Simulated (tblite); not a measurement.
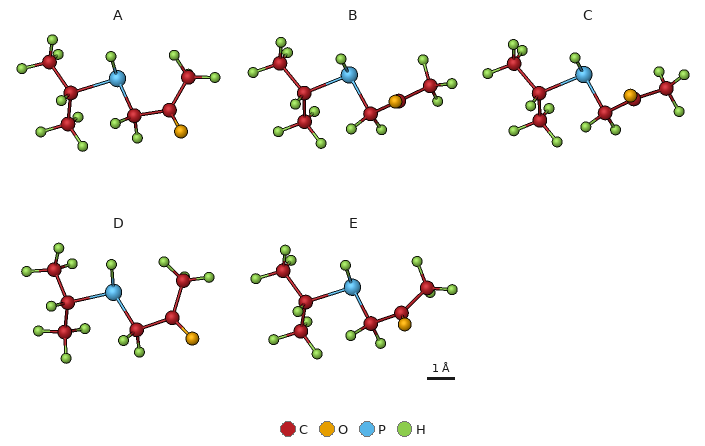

5 geometries from one relaxation of C₆H₁₃OP, in shuffled order. The picture is a ball-and-stick view, seen at a tilt.

These are results of tblite 0.8.0, GFN2-xTB geometry optimisation, gas phase, not measurements. 

**Order the frames from highest to lowest energy.**

D, A, E, B, C. They are steps 0, 72, 96, 147, 205, at +105.1 kJ/mol, +10.5 kJ/mol, +7.52 kJ/mol, +1.56 kJ/mol relative to the last. Over 205 geometry steps the energy falls by 105.1 kJ/mol. The O atom moves most after the best rigid fit: 2.08 Å. Largest moves by element: O 2.08 Å, H 1.98 Å, C 0.80 Å, P 0.44 Å. Near-neighbour distances that change, for instance: H–P 1.464 → 1.404 Å, C–C 1.482 → 1.525 Å, C–P 1.841 → 1.879 Å, C–H 1.126 → 1.089 Å. Bond angles that change, for instance: C–P–H 108.8° → 94.5°, C–P–C 112.8° → 99.1°, C–P–H 105.9° → 94.2°. Groups turn about C–C by about 80°.
